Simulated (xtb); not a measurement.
CH₈GeOSi: geometry relaxation (part 3 of 3)

CH₈GeOSi; GFN2-xTB (xtb 6.7.1 later snapshot).  The settings are looser than a standard set-up, so the numbers are not reference values.

Geometry of the input (Å):
```
O  -0.9462  1.5667  -1.0553
Si -0.4617  1.3369  0.4103
C  0.6914  -0.1415  0.6538
Ge 0.1405  -1.7190  -0.4453
H  -0.1703  2.0353  -1.6862
H  0.1038  2.4010  1.0328
H  -1.7415  1.0327  1.0664
H  1.7268  0.2194  0.3053
H  0.6741  -0.3316  1.6764
H  0.4210  -1.4584  -1.9032
H  0.9910  -3.0225  -0.0575
H  -1.3218  -2.0727  -0.0895
```

What the program printed, continued:
```
 SCC (total)                   0 d,  0 h,  0 min,  0.003 sec
 SCC setup                      ...        0 min,  0.000 sec (  1.427%)
 Dispersion                     ...        0 min,  0.000 sec (  0.858%)
 classical contributions        ...        0 min,  0.000 sec (  0.267%)
 integral evaluation            ...        0 min,  0.001 sec ( 23.476%)
 iterations                     ...        0 min,  0.001 sec ( 25.932%)
 molecular gradient             ...        0 min,  0.001 sec ( 46.120%)
 printout                       ...        0 min,  0.000 sec (  1.563%)

         :::::::::::::::::::::::::::::::::::::::::::::::::::::
         ::                     SUMMARY                     ::
         :::::::::::::::::::::::::::::::::::::::::::::::::::::
         :: total energy             -13.971602229921 Eh    ::
         :: gradient norm              0.003947484221 Eh/a0 ::
         :: HOMO-LUMO gap              6.133663054347 eV    ::
         ::.................................................::
         :: SCC energy               -14.093862010313 Eh    ::
         :: -> isotropic ES            0.036298467715 Eh    ::
         :: -> anisotropic ES          0.003827777804 Eh    ::
         :: -> anisotropic XC          0.002825730185 Eh    ::
         :: -> dispersion             -0.007268667403 Eh    ::
         :: repulsion energy           0.122259780393 Eh    ::
         :: add. restraining           0.000000000000 Eh    ::
         :: total charge               0.000000000000 e     ::
         :::::::::::::::::::::::::::::::::::::::::::::::::::::

           -------------------------------------------------
          |                Property Printout                |
           -------------------------------------------------

    * Orbital Energies and Occupations

         #    Occupation            Energy/Eh            Energy/eV
      -------------------------------------------------------------
         1        2.0000           -0.7635500             -20.7773
         2        2.0000           -0.6568765             -17.8745
         3        2.0000           -0.6138054             -16.7025
         4        2.0000           -0.5648429             -15.3702
         5        2.0000           -0.5392063             -14.6725
         6        2.0000           -0.4854719             -13.2104
         7        2.0000           -0.4837520             -13.1636
         8        2.0000           -0.4692613             -12.7693
         9        2.0000           -0.4352221             -11.8430
        10        2.0000           -0.4273783             -11.6296
        11        2.0000           -0.4260389             -11.5931
        12        2.0000           -0.4161856             -11.3250
        13        2.0000           -0.3950734             -10.7505 (HOMO)
        14                         -0.1696654              -4.6168 (LUMO)
        15                         -0.1570007              -4.2722
        16                         -0.1371661              -3.7325
        17                         -0.0961172              -2.6155
        18                         -0.0876484              -2.3850
        19                         -0.0760637              -2.0698
        20                         -0.0115345              -0.3139
        21                          0.0079774               0.2171
        22                          0.0375233               1.0211
        23                          0.0497550               1.3539
        24                          0.0696884               1.8963
       ...                                ...                  ...
        34                          1.3125875              35.7173
      -------------------------------------------------------------
                  HL-Gap            0.2254080 Eh            6.1337 eV
             Fermi-level           -0.2823694 Eh           -7.6837 eV

     #   Z          covCN         q      C6AA      α(0)
     1   8          1.576    -0.472    22.342     6.378
     2  14          3.565     0.517    98.262    19.074
     3   6          3.612    -0.198    24.999     7.218
     4  32          3.783     0.097   169.755    23.385
     5   1          0.809     0.304     0.708     1.321
     6   1          0.918    -0.100     5.556     3.687
     7   1          0.920    -0.076     4.799     3.426
     8   1          0.925     0.025     2.665     2.553
     9   1          0.925     0.022     2.708     2.573
    10   1          0.938    -0.043     3.925     3.098
    11   1          0.937    -0.040     3.862     3.072
    12   1          0.939    -0.036     3.764     3.033

 Mol. C6AA /au·bohr⁶  :       2197.046456
 Mol. C8AA /au·bohr⁸  :      93369.350419
 Mol. α(0) /au        :         78.818987

Wiberg/Mayer (AO) data.
largest (>0.10) Wiberg bond orders for each atom

 ---------------------------------------------------------------------------
     #   Z sym  total        # sym  WBO       # sym  WBO       # sym  WBO
 ---------------------------------------------------------------------------
     1   8      2.187 --     2      1.201     5      0.886
     2  14      3.858 --     1      1.201     7      0.889     6      0.880
                             3      0.855
     3   6      3.972 --     9      0.971     8      0.966     4      0.945
                             2      0.855
     4  32      3.607 --     3      0.945    12      0.868    10      0.868
                            11      0.858
     5   1      0.907 --     1      0.886
     6   1      0.989 --     2      0.880
     7   1      0.994 --     2      0.889
     8   1      0.999 --     3      0.966
     9   1      1.000 --     3      0.971
    10   1      0.998 --     4      0.868
    11   1      0.997 --     4      0.858
    12   1      0.999 --     4      0.868
 ---------------------------------------------------------------------------

Topologies differ in total number of bonds
Writing topology from bond orders to xtbtopo.mol

molecular dipole:
                 x           y           z       tot (Debye)
 q only:        0.274       0.450       0.016
   full:        0.559       0.421      -0.002       1.778
molecular quadrupole (traceless):
                xx          xy          yy          xz          yz          zz
 q only:       -1.533       1.921      -0.649      -2.027      -1.021       2.182
  q+dip:       -0.006       3.727      -2.935      -2.220      -2.762       2.941
   full:       -0.845       2.933      -2.317      -2.495      -2.898       3.162

           -------------------------------------------------
          |                Geometry Summary                 |
           -------------------------------------------------

      molecular mass/u    :      136.7867157
   center of mass at/Å    :       -0.0558629      -0.4462743      -0.1882484
  moments of inertia/u·Å² :        0.6609882E+02   0.3271597E+03   0.3674420E+03
rotational constants/cm⁻¹ :        0.2550368E+00   0.5152723E-01   0.4587834E-01

 * 11 selected distances

     #   Z          #   Z                                           value/Å
     1   8          2  14                                         1.6217432
     2  14          3   6                                         1.9028601
     3   6          4  32                                         1.9620118 (max)
     1   8          5   1                                         0.9556968 (min)
     2  14          6   1                                         1.4653069
     2  14          7   1                                         1.4555225
     3   6          8   1                                         1.0907477
     3   6          9   1                                         1.0878126
     4  32         10   1                                         1.5004815
     4  32         11   1                                         1.5026150
     4  32         12   1                                         1.4948726

 * 7 distinct bonds (by element types)

   Z      Z             #   av. dist./Å        max./Å        min./Å
   1 H    6 C           2     1.0892801     1.0907477     1.0878126
   1 H    8 O           1     0.9556968     0.9556968     0.9556968
   1 H   14 Si          2     1.4604147     1.4653069     1.4555225
   6 C   14 Si          1     1.9028601     1.9028601     1.9028601
   8 O   14 Si          1     1.6217432     1.6217432     1.6217432
   1 H   32 Ge          3     1.4993230     1.5026150     1.4948726
   6 C   32 Ge          1     1.9620118     1.9620118     1.9620118

optimized geometry written to: xtbopt.xyz

           -------------------------------------------------
          | TOTAL ENERGY              -13.971602229921 Eh   |
          | GRADIENT NORM               0.003947484221 Eh/α |
          | HOMO-LUMO GAP               6.133663054347 eV   |
           -------------------------------------------------

------------------------------------------------------------------------
------------------------------------------------------------------------
 total:
 *  cpu-time:     0 d,  0 h,  0 min,  0.065 sec
 * ratio c/w:     1.000 speedup
 SCF:
 *  cpu-time:     0 d,  0 h,  0 min,  0.006 sec
 * ratio c/w:     1.000 speedup
 ANC optimizer:
 *  cpu-time:     0 d,  0 h,  0 min,  0.051 sec
 * ratio c/w:     1.000 speedup
```

File xtbopt.xyz:
```
12
 energy: -13.971602229921 gnorm: 0.003947484221 xtb: 6.7.1
O           -0.84052078344432        1.62492833647244       -1.09071870676766
Si          -0.49924241232660        1.34142293245719        0.46915442294383
C            0.69084771301368       -0.12995063787221        0.66820515670504
Ge           0.15035678288612       -1.67750191579748       -0.40996197794457
H           -0.15771633153478        1.75090949199360       -1.74742496312524
H            0.13024447050636        2.51663103130038        1.07723017539485
H           -1.82221647750960        1.05026377417004        1.00161215995793
H            1.70500258275864        0.15619362247603        0.38652851569760
H            0.73202839723963       -0.42368958034201        1.71479845163611
H            0.22370900814829       -1.38646485381312       -1.88011882538811
H            1.04249310371308       -2.86235037632559       -0.16896721896266
H           -1.24798605345052       -2.11422182471910       -0.11237719014718
```

Standard error:
```
normal termination of xtb
```

Trajectory as extended XYZ (Å, eV, eV/Å), 10 frames, from step=0 to step=9:
```
12
Properties=species:S:1:pos:R:3 step=0 energy=-379.28076
O    -0.9462    1.5667   -1.0553
Si   -0.4617    1.3369    0.4103
C     0.6914   -0.1415    0.6538
Ge    0.1405   -1.7190   -0.4453
H    -0.1703    2.0353   -1.6862
H     0.1038    2.4010    1.0328
H    -1.7415    1.0327    1.0664
H     1.7268    0.2194    0.3053
H     0.6741   -0.3316    1.6764
H     0.4210   -1.4584   -1.9032
H     0.9910   -3.0225   -0.0575
H    -1.3218   -2.0727   -0.0895
12
Properties=species:S:1:pos:R:3 step=1 energy=-380.00558
O    -0.9237    1.5915   -1.0959
Si   -0.4936    1.3343    0.4144
C     0.6996   -0.1255    0.6324
Ge    0.1671   -1.7162   -0.3997
H    -0.2050    2.0055   -1.6767
H     0.1304    2.4536    1.0580
H    -1.7733    1.0268    1.0561
H     1.7253    0.1731    0.3262
H     0.7131   -0.3644    1.6779
H     0.3813   -1.4750   -1.8762
H     0.9755   -2.9881   -0.0704
H    -1.2898   -2.0695   -0.1383
12
Properties=species:S:1:pos:R:3 step=2 energy=-380.12848
O    -0.8774    1.6060   -1.1210
Si   -0.5034    1.3191    0.4306
C     0.7055   -0.1396    0.6232
Ge    0.1571   -1.7136   -0.4106
H    -0.2371    1.9783   -1.6647
H     0.1480    2.4742    1.0681
H    -1.7935    1.0213    1.0361
H     1.7038    0.1609    0.3408
H     0.7492   -0.3965    1.6854
H     0.3526   -1.4878   -1.8836
H     0.9700   -2.9088   -0.0443
H    -1.2676   -2.0672   -0.1520
12
Properties=species:S:1:pos:R:3 step=3 energy=-380.17071
O    -0.8864    1.6056   -1.1026
Si   -0.5026    1.3285    0.4455
C     0.7024   -0.1338    0.6332
Ge    0.1606   -1.7062   -0.4038
H    -0.2219    1.9649   -1.6935
H     0.1425    2.4878    1.0696
H    -1.7994    1.0258    1.0376
H     1.7126    0.1496    0.3397
H     0.7509   -0.4029    1.6890
H     0.3301   -1.4935   -1.8804
H     0.9896   -2.9083   -0.0494
H    -1.2716   -2.0713   -0.1769
12
Properties=species:S:1:pos:R:3 step=4 energy=-380.17639
O    -0.8786    1.6093   -1.0984
Si   -0.5008    1.3324    0.4548
C     0.7001   -0.1335    0.6354
Ge    0.1561   -1.7042   -0.4043
H    -0.2187    1.9468   -1.7035
H     0.1405    2.5015    1.0712
H    -1.8042    1.0280    1.0308
H     1.7108    0.1499    0.3411
H     0.7531   -0.4111    1.6894
H     0.3258   -1.4847   -1.8762
H     0.9918   -2.9055   -0.0615
H    -1.2690   -2.0828   -0.1710
12
Properties=species:S:1:pos:R:3 step=5 energy=-380.18068
O    -0.8651    1.6130   -1.0910
Si   -0.4974    1.3349    0.4690
C     0.6964   -0.1361    0.6452
Ge    0.1550   -1.7003   -0.4089
H    -0.2093    1.9047   -1.7213
H     0.1364    2.5180    1.0733
H    -1.8118    1.0334    1.0194
H     1.7062    0.1490    0.3469
H     0.7552   -0.4223    1.6957
H     0.3004   -1.4635   -1.8797
H     1.0057   -2.8944   -0.0756
H    -1.2647   -2.0902   -0.1649
12
Properties=species:S:1:pos:R:3 step=6 energy=-380.18221
O    -0.8592    1.6147   -1.0889
Si   -0.4964    1.3352    0.4724
C     0.6974   -0.1344    0.6517
Ge    0.1489   -1.6930   -0.4073
H    -0.2008    1.8747   -1.7305
H     0.1333    2.5211    1.0732
H    -1.8146    1.0371    1.0137
H     1.7078    0.1527    0.3551
H     0.7548   -0.4247    1.6998
H     0.2916   -1.4505   -1.8772
H     1.0105   -2.8870   -0.0994
H    -1.2663   -2.0998   -0.1546
12
Properties=species:S:1:pos:R:3 step=7 energy=-380.18401
O    -0.8536    1.6187   -1.0881
Si   -0.4970    1.3367    0.4731
C     0.6953   -0.1331    0.6579
Ge    0.1509   -1.6895   -0.4073
H    -0.1887    1.8357   -1.7390
H     0.1305    2.5210    1.0733
H    -1.8178    1.0420    1.0082
H     1.7069    0.1535    0.3643
H     0.7493   -0.4268    1.7038
H     0.2732   -1.4254   -1.8774
H     1.0183   -2.8841   -0.1222
H    -1.2603   -2.1024   -0.1388
12
Properties=species:S:1:pos:R:3 step=8 energy=-380.18581
O    -0.8460    1.6210   -1.0900
Si   -0.4978    1.3369    0.4700
C     0.6945   -0.1322    0.6652
Ge    0.1492   -1.6826   -0.4080
H    -0.1714    1.7874   -1.7443
H     0.1291    2.5160    1.0741
H    -1.8200    1.0454    1.0029
H     1.7071    0.1557    0.3784
H     0.7411   -0.4255    1.7108
H     0.2436   -1.4003   -1.8790
H     1.0340   -2.8705   -0.1486
H    -1.2564   -2.1052   -0.1235
12
Properties=species:S:1:pos:R:3 step=9 energy=-380.18667
O    -0.8405    1.6249   -1.0907
Si   -0.4992    1.3414    0.4692
C     0.6908   -0.1300    0.6682
Ge    0.1504   -1.6775   -0.4100
H    -0.1577    1.7509   -1.7474
H     0.1302    2.5166    1.0772
H    -1.8222    1.0503    1.0016
H     1.7050    0.1562    0.3865
H     0.7320   -0.4237    1.7148
H     0.2237   -1.3865   -1.8801
H     1.0425   -2.8624   -0.1690
H    -1.2480   -2.1142   -0.1124
```

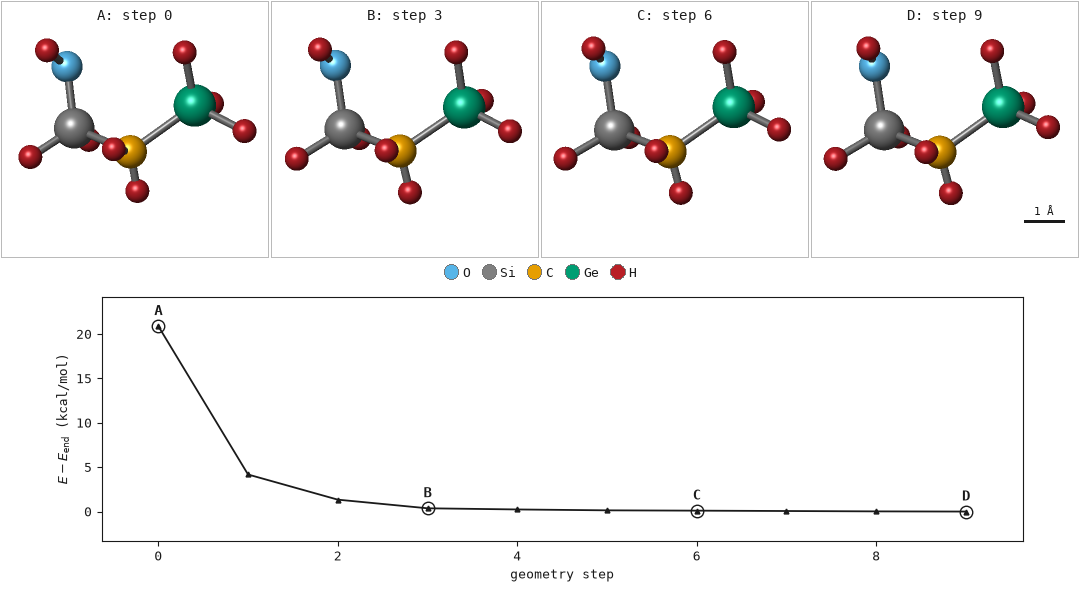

**Figure 1.** Frames of the relaxation (ball-and-stick view, seen at a tilt) above the curves, on which the letters mark them (steps are counted from 0).

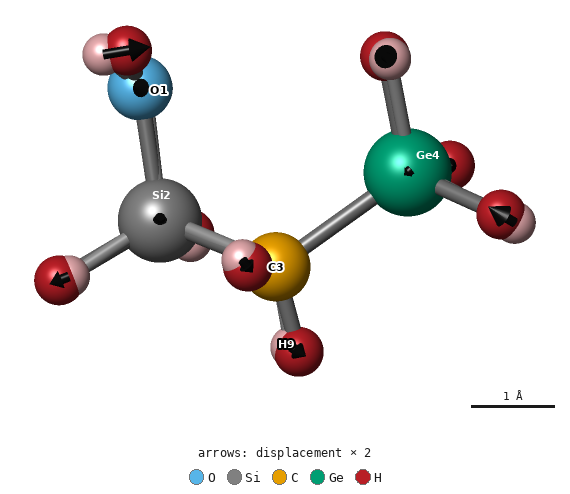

**Figure 2.** Start (faint) and end (solid) with the displacements as black arrows, magnified 2 times (ball-and-stick view, seen at a tilt). The two geometries are laid on each other by the best rigid fit. After 9 geometry steps the energy has fallen by 20.9 kcal/mol. H5 moves most after the best rigid fit: 0.29 Å. Largest moves by element: H 0.29 Å, O 0.13 Å, Si 0.07 Å, Ge 0.06 Å, C 0.02 Å. Distances before and after: O1–H5 1.104 → 0.956 Å, Si2–H6 1.356 → 1.465 Å, Ge4–H11 1.604 → 1.503 Å, O1–Si2 1.561 → 1.622 Å. Among the angles that change: Si2–O1–H5 112.4° → 122.3°, H10–Ge4–H12 116.0° → 107.3°, O1–Si2–H6 116.4° → 110.4°. (Atoms are counted from 1 in the order of the input.)

Key numbers:

```csv
quantity,value
outcome,converged
electrons treated,26
total energy,−13.971602 hartree
dispersion energy,−0.007269 hartree
basis functions,36
HOMO,−10.75 eV
LUMO,−4.62 eV
dipole moment,1.78 D
peak memory,0.073 GiB
```

Remarks:

Settings noted for this run: method = gfn2-xtb; task = optimise; opt_level = loose; x = {}; partner = base. These settings are looser than, or depart from, a standard set-up, so the numbers are not reference values for this system.
